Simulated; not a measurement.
# GeH2 (model cell, started as rutile): the cell at rest, part 2 of 2

Aim: bring GeH2 (model cell, started as rutile) to small forces and stress, as phonons need.

DFT PBEsol, scalar-relativistic, plane waves, PAW.

So far. Step 2 (A coarse first look): The coarse mesh shows no gap and a pressure of -10.9 GPa.

The structure was built from a prototype and need not be the compound's stable phase.

### 4. Relaxation (continued)

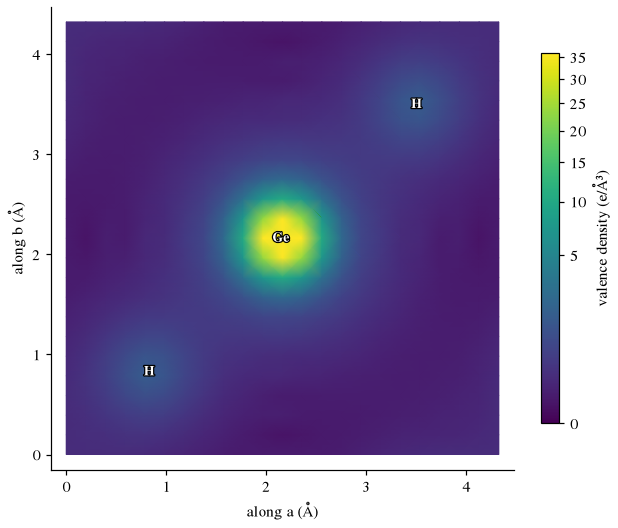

Valence density in the ab plane at fractional z = 0.000, with atoms of Ge and H within 0.2 Å of it. It is the smooth field of the valence electrons, not physical close to the nuclei. The map starts off the cell's origin, so that atoms lie inside it. The colour scale is stretched toward low values.

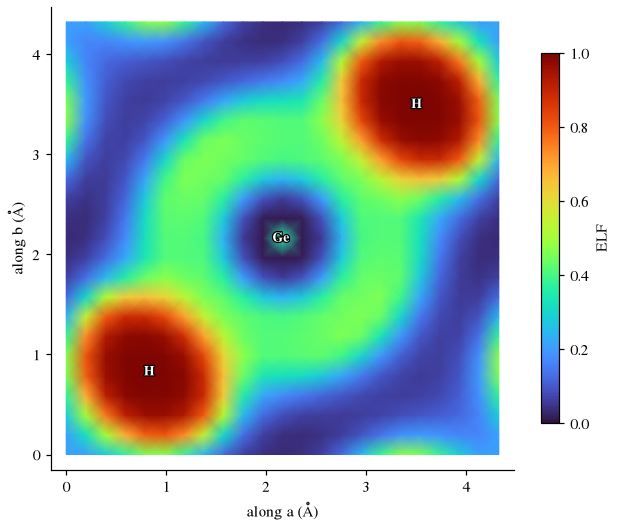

ELF in the ab plane at fractional z = 0.000, with atoms of Ge and H within 0.2 Å of it. It is the smooth field of the valence electrons, not physical close to the nuclei. The map starts off the cell's origin, so that atoms lie inside it.

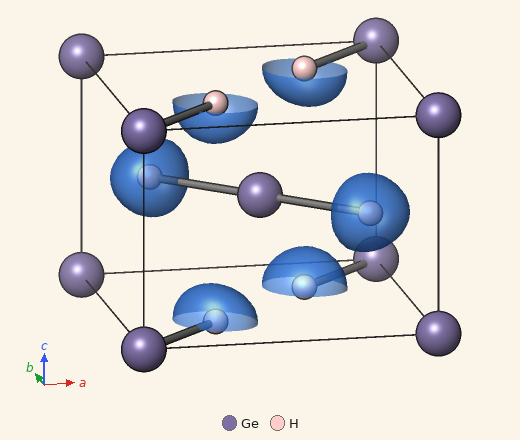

Surface of ELF = 0.85. Bonds to atoms that aren't drawn are left out.

In this step the volume went from 10.10 to 10.10 Å³/atom.

### 5. Tight relaxation

Phonons need a cell at rest on their own settings, so the relaxation is repeated with tight tolerances on forces and stress, using the mesh and the filling of the phonon run that follows.

input.yaml reads:

```yaml
crystal:
  lattice:
    - [4.3233380792, 0.0, 0.0]
    - [0.0, 4.3233380792, 0.0]
    - [0.0, 0.0, 3.2420573331]
  atoms:
    - { symbol: Ge, position: [0.0, 0.0, 0.0] }
    - { symbol: Ge, position: [0.5, 0.5, 0.5] }
    - { symbol: H, position: [0.3090060399, 0.3090060399, 0.0] }
    - { symbol: H, position: [0.6909939601, 0.6909939601, 0.0] }
    - { symbol: H, position: [0.8090060399, 0.1909939601, 0.5] }
    - { symbol: H, position: [0.1909939601, 0.8090060399, 0.5] }
kpoints:
  mp_grid: { grid: [8, 8, 10] }
hamiltonian:
  xc: pbesol
scf:
  occupations: { method: methfessel_paxton, width: 0.15 }
output:
  forces: true
  stress: true
  eigenvalues: true
relax:
  adjacent_minimum: "off"
  f_tol: 0.001
  max_steps: 60
  cell: { stress_tol: 0.01 }
```

Run with:

```
dft run input.yaml --threads 8 --pin off --max-ram 14336MiB --backend cpu --events-out ev --progress --plain --runs-dir out
```

Numbers of over 12 decimals in the logs are rounded to 6 here.

The program printed:

```text
[...]
Crystal: 6 atoms, lattice volume = 60.598 Å³
Basis set: ecut = 420 eV, 1187 PW (Γ), exchange–correlation on 60×60×48 points (8 copies of the dense FFT grid, shifted against one another)
Bands: 22, of which v1, the nominal top of the filled ones, is band 16 counted from 1 (15 counted from 0)
Symmetry: 16 space group operations
[...]
k-points: 90 of 640
[...]
cell:  # Å, volume = 60.5473 Å³
    - [4.316154, 0, 0.0]
    - [0, 4.316154, 0.0]
    - [0.0, 0.0, 3.250131]
  atoms:
    - { symbol: Ge, position: [0, 0, 0.0] }
    - { symbol: Ge, position: [0.5, 0.5, 0.5] }
    - { symbol: H, position: [0.309627, 0.309627, 0.0] }
    - { symbol: H, position: [0.690373, 0.690373, 0.0] }
    - { symbol: H, position: [0.809627, 0.190373, 0.5] }
    - { symbol: H, position: [0.190373, 0.809627, 0.5] }
[key lines of the parts left out:]
SCF converged after 7 iterations
Free energy (F): -8566.740554 eV
Fermi energy:    7.140968 eV
P = ⅓ Tr σ = -0.0011 GPa (-0.011 kbar)
```

Run time: 4.3 s. Hardware: 8 threads of Arm Neoverse V2, shared host; peak memory 0.47 GiB.

The steps of the relaxation:

```tsv
step	energy less that of the first step (eV)	largest force component (eV/Å)	pressure (GPa)	volume (Å³)
1	0.0000	0.0012	0.01	60.60
2	0.0000	0.0011	0.00	60.59
3	-0.0001	0.0006	0.01	60.52
4	-0.0001	0.0001	0.00	60.55
5*	0.0000	0.0001	0.00	60.55
```

Relaxation steps marked * repeat the geometry before them on a plane-wave basis chosen anew for their cell, so energy and pressure can jump there.

Forces are held to the 16 operations that the run works with; a distortion that breaks them can't arise in this run.

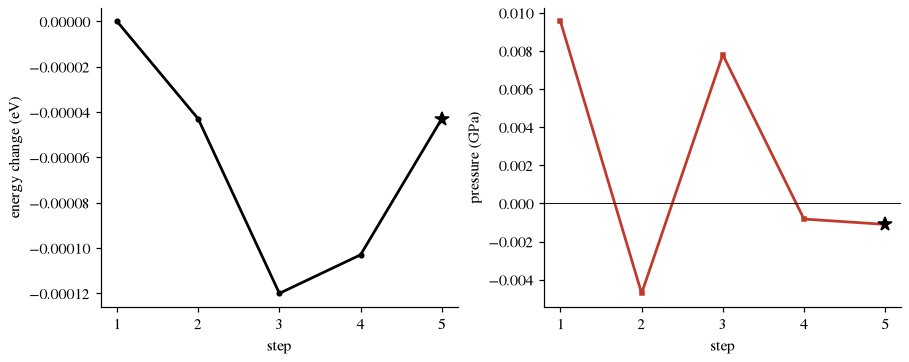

Energy and pressure along the relaxation. Stars mark steps on a basis chosen anew.

```tsv
conventional cell, symmetrised	before	after	change
a (Å)	4.323	4.316	-0.2 %
b (Å)	4.323	4.316	-0.2 %
c (Å)	3.242	3.250	+0.2 %
volume (Å³/atom)	10.10	10.09	-0.1 %
```

The relaxed structure:

```xyz
6
Lattice="4.3162 0.0000 0.0000 0.0000 4.3162 0.0000 0.0000 0.0000 3.2501" Properties=species:S:1:pos:R:3 pbc="T T T"
Ge    0.0000    0.0000    0.0000
Ge    2.1581    2.1581    1.6251
H     1.3364    1.3364    0.0000
H     2.9798    2.9798    0.0000
H     3.4945    0.8217    1.6251
H     0.8217    3.4945    1.6251
```

Numbers from this step:

| Property | Result |
| --- | --- |
| pressure | -0.001099 GPa |
| volume per atom | 10.09 Å³ |

The largest force component left is 0.056 meV/Å and the pressure is -0.001 GPa, within the tolerances set. The cell now holds 10.09 Å³/atom.

### 6. Outcome

```json
{
 "space group after relaxation (within 0.01 Å)": "P4_2/mnm",
 "lattice constant a": "4.316 Å",
 "lattice constant b": "4.316 Å",
 "lattice constant c": "3.250 Å",
 "volume per atom": "10.1 Å³"
}
```

What this shows: The largest force component left is 0.056 meV/Å and the pressure is -0.001 GPa, within the tolerances set. The cell now holds 10.09 Å³/atom. The relaxation keeps the symmetry of its start, so it says nothing on stability against lower symmetry. The starting cell was built on a prototype and not taken from a measurement, so the phase need not exist.

[Logs are printed without paths, hosts, clocks, repeated set-up lines and the standing remarks that a program may print on its own settings, such as how far it seeks lower states.]

[Hosts, paths, dates, database ids (printed as entryN), source tags and the programs' standing remarks are cut or masked in the printed files.]
